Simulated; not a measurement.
## Single-point calculation, with input and output: AcS

System: AcS (Fm-3m, 2 atoms in the cell).
Method: DFT PBE, scalar-relativistic, plane waves, PAW, no spin polarisation.

The structure was built on a prototype by a generator; it need not be a known phase. It belongs to a series of runs on one base structure; here: volume 28.266 Å³/atom.

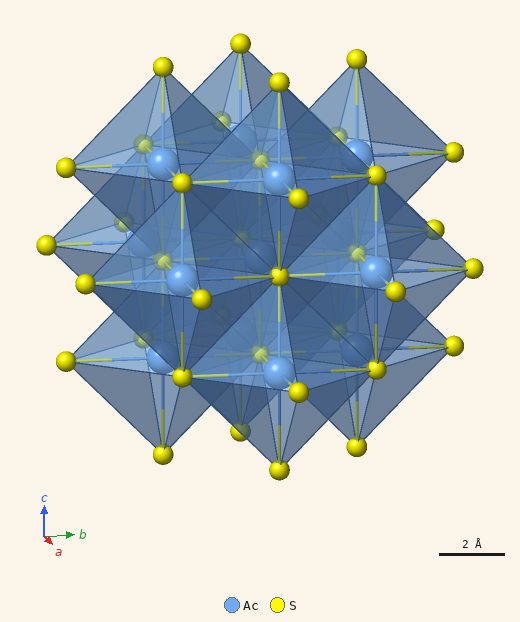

**Figure 1.** The structure (polyhedral view of the cell 4 times as large as that of the calculation, set on its symmetry axes, seen slightly off an axis; polyhedra are completed across the faces of the cell).

### Input
```yaml
crystal:
  lattice:
    - [0.0, 3.0461593945, 3.0461593945]
    - [3.0461593945, 0.0, 3.0461593945]
    - [3.0461593945, 3.0461593945, 0.0]
  atoms:
    - { symbol: Ac, position: [0.5, 0.5, 0.5] }
    - { symbol: S, position: [0.0, 0.0, 0.0] }
basis:
  ecutwfc: 600
  ecutrho_ratio: 5
kpoints:
  mp_grid: { grid: [6, 6, 6] }
hamiltonian:
  xc: pbe
scf:
  occupations: { method: gaussian, width: 0.05 }
output:
  forces: true
  stress: true
  eigenvalues: true
```

Run on 2 threads of Arm Neoverse V1, 24 GiB of memory available, shared host.

Launch command:
```bash
dft run input.yaml --threads 2 --pin off --max-ram 3072MiB --backend cpu --events-out ev --progress --plain --runs-dir out
```

### Output
```
Engine: dft, aarch64-unknown-linux-gnu
Pseudopotentials: kind: paw
Pseudopotential: Ac, paw, valence charge 21, recommended cutoff 590 eV (normal), Ac.paw
Pseudopotential: S, paw, valence charge 6, recommended cutoff 420 eV (normal), S.paw
Functional definition: PBE
  parameter kappa = 0.804
  parameter beta = 0.06672455060314922
  exchange = pbe_x(kappa = kappa, mu = beta*pi^2/3)
  correlation = pbe_c(beta = beta)
Crystal: 2 atoms, lattice volume = 56.531 Å³
Basis set: ecut = 600 eV, 1917 PW (Γ), exchange–correlation on 80×80×80 points (8 copies of the dense FFT grid, shifted against one another)
Bands: 18, of which v1, the nominal top of the filled ones, is band 14 counted from 1 (13 counted from 0)
Symmetry: 48 space group operations
Space group: Fm-3m (ITA 225), of the structure as read, at distance tolerance 3.8e-5 Å
k-points: 16 of 216
Non-local potential: Ac, projectors of the file, l = 0: 3, l = 1: 3, l = 2: 3, l = 3: 3
Non-local potential: S, projectors of the file, l = 0: 2, l = 1: 2, l = 2: 2
PAW form: soft (Blöchl's): semilocal exchange-correlation on the pseudo side does not see the compensation charge
PAW one-centre angular grid: Ac, 590 points (default); XC on 64 Gauss nodes
PAW one-centre angular grid: S, 110 points (default); XC on 64 Gauss nodes
Initial density: superposition of atomic densities (chi_scale 0.1, normalization cell, long waves kept (reshape's long-wave potential 0.00 eV rms))
Initial wavefunctions: pseudopotential atomic-orbital guess
Functional: x = pbe(κ = 0.804, μ = 0.2195149727645171), c = pbe(β = 0.06672455060314922)
SCF iter   1: F=—  HF=-16940.908820 eV  |F-HF|=—  |Δ(HF+E_count)|=         —  Δρ=2.57e-2  dr2=5.84e-1  ethr=3.10e-3  ⟨swp⟩=9.9  Hψ=2004  notcnv=0
preconditioner: auto → Kerker (q_TF=auto, 2.412 Å⁻¹)  [metal: Δε(μ)=0.018 eV  Ē_g=12.260 eV  σ=0.050 eV  W_gap=0.20  n_scr=14 (ndim 8)  ℏωp=19.1 eV  f_vac=0.000  D(μ)=2.06/eV (n_scr^D=14)]
SCF iter   2: F=—  HF=-16940.779932 eV  |F-HF|=—  |Δ(HF+E_count)|=   1.29e-1  Δρ=1.42e-2  dr2=1.83e-1  ethr=2.16e-3  ⟨swp⟩=3.0  Hψ=530  notcnv=0  defer=5
SCF iter   3: F=—  HF=-16940.720389 eV  |F-HF|=—  |Δ(HF+E_count)|=   5.95e-2  Δρ=3.36e-3  dr2=1.09e-2  ethr=6.78e-4  ⟨swp⟩=3.2  Hψ=532  notcnv=0  defer=5
SCF iter   4: F=—  HF=-16940.718568 eV  |F-HF|=—  |Δ(HF+E_count)|=   1.82e-3  Δρ=8.59e-4  dr2=5.80e-4  ethr=4.02e-5  ⟨swp⟩=2.2  Hψ=499  notcnv=0  defer=5
SCF iter   5: F=—  HF=-16940.718673 eV  |F-HF|=—  |Δ(HF+E_count)|=   1.06e-4  Δρ=1.90e-4  dr2=1.77e-5  ethr=2.15e-6  ⟨swp⟩=2.2  Hψ=386  notcnv=0  defer=5
SCF iter   6: F=—  HF=-16940.718685 eV  |F-HF|=—  |Δ(HF+E_count)|=   1.20e-5  Δρ=4.48e-5  dr2=8.45e-7  ethr=6.57e-8  ⟨swp⟩=2.4  Hψ=409  notcnv=0  defer=5
SCF iter   7: F=-16940.718686 eV  HF=-16940.718686 eV  |F-HF|=4.47e-8  |Δ(HF+E_count)|=   9.58e-7  Δρ=8.20e-6  dr2=2.43e-8  ethr=3.70e-10  ⟨swp⟩=10.0  Hψ=1777  notcnv=0
SCF 1 converged in 7 iterations: F = -16940.718686 eV  dr2 = 2.43e-8
  greatest PAW one-centre occupation: 0.994 electrons in one spin orbital (limit 2), on the Ac atom at site 0 (counted from 0), in its partial waves of l = 2
```

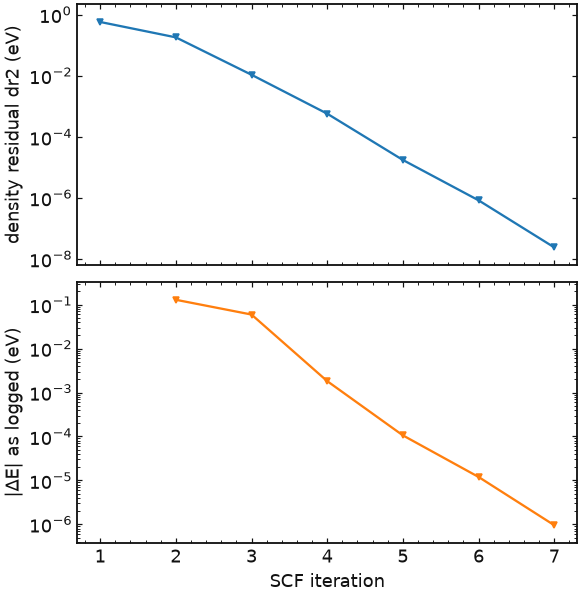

**Figure 2.** Convergence of the self-consistent field: density residual dr2 and size of the energy change against the SCF iteration. The residual falls at every step.

```
SCF converged after 7 iterations
Free energy (F): -16940.718686 eV
Harris-Foulkes:  -16940.718686 eV  (|F-HF|=4.47e-8)
Internal energy: -16940.716193 eV  (E = F + TS)
E sigma→0 (E₀):  -16940.717440 eV
Entropy (-TS):   -0.002493 eV (-1.247 meV/atom)
Fermi energy:    13.521958 eV
--- Per-component energies (eV) ---
  E_band       = -607.763761
  E_kinetic    = 505.675976
  E_local      = -3438.261777  (includes V_loc(G=0)·N_el)
  E_nonlocal   = 658.995128
  E_hartree    = 1210.049278
  E_xc         = -716.654502
  E_vxc        = -312.197691  (∫ρ·V_xc dr)
  E_paw        = -12251.443788  (= ΣΔE_a)
  E_vpaw       = -442.072737  (= ΣTr[D̂ρ^β])
  E_aug_tail   = 0.000629  (compensation charges beyond the density's cutoff)
  E_ewald      = -2909.077139
  E_smearing   = -0.002493  (= −TS)
  E_closure    = 0.000000  (closes the sum)
  Σ components = -16940.718686   (vs F -16940.718686, Δ=0.00e0)
--- Forces (eV/Å), atoms counted from 1 ---
  atom   1  Ac     0.00000000     0.00000000    -0.00000000
  atom   2  S     -0.00000000    -0.00000000     0.00000000
  max |Σ_I F_I| component: 7.40e-29 eV/Å
--- Stress (GPa, compression-positive) ---
        0.009283       0.000000       0.000000
        0.000000       0.009283       0.000000
       -0.000000      -0.000000       0.009283
  P = ⅓ Tr σ = 0.0093 GPa (0.093 kbar)
--- Band table (eV; the first three rows and the last of 16) ---
  k-point 0: bands = ["-61.5518", "-61.5518", "-61.5450", "-61.5450", "-61.5450", "-22.3988", "-1.9535", "-1.9535", "-1.9535", "-0.7046", "9.8098", "9.8098", "9.8098", "13.4452", "13.6478", "13.6478", "13.6478", "14.8258"]
  k-point 1: bands = ["-61.5518", "-61.5518", "-61.5450", "-61.5449", "-61.5449", "-22.3886", "-2.5412", "-1.9694", "-1.9694", "-0.0578", "8.9791", "9.4084", "9.4084", "13.5398", "14.0678", "14.0678", "14.6811", "15.6586"]
  k-point 2: bands = ["-61.5518", "-61.5518", "-61.5449", "-61.5449", "-61.5449", "-22.3681", "-3.2114", "-2.0008", "-2.0008", "0.7424", "7.8537", "8.8018", "8.8018", "14.0618", "15.2075", "15.2075", "16.5677", "17.2536"]
  k-point 15: bands = ["-61.5518", "-61.5518", "-61.5450", "-61.5449", "-61.5449", "-22.3450", "-2.6254", "-2.5689", "-2.3905", "0.0295", "8.7711", "9.6772", "9.6925", "12.7272", "15.2152", "16.5209", "17.1186", "17.4923"]
```

### Results in brief

- outcome: converged
- space group (tolerance 0.01 Å): Fm-3m (225)
- electrons treated: 27
- free energy: −16940.7187 eV
- Fermi energy: 13.522 eV
- gap on the k-point mesh: none (metallic)
- pressure: 0.01 GPa
- largest force (length of the vector): under 0.001 eV/Å
- wall time: 1.4 s (CPU time 2.6 s)
- peak memory: 0.41 GiB

### Remarks

Spin–orbit coupling is left out, which matters for Ac. The cell holds an odd number of electrons but the run has no spin polarisation, so it comes out as a metal.
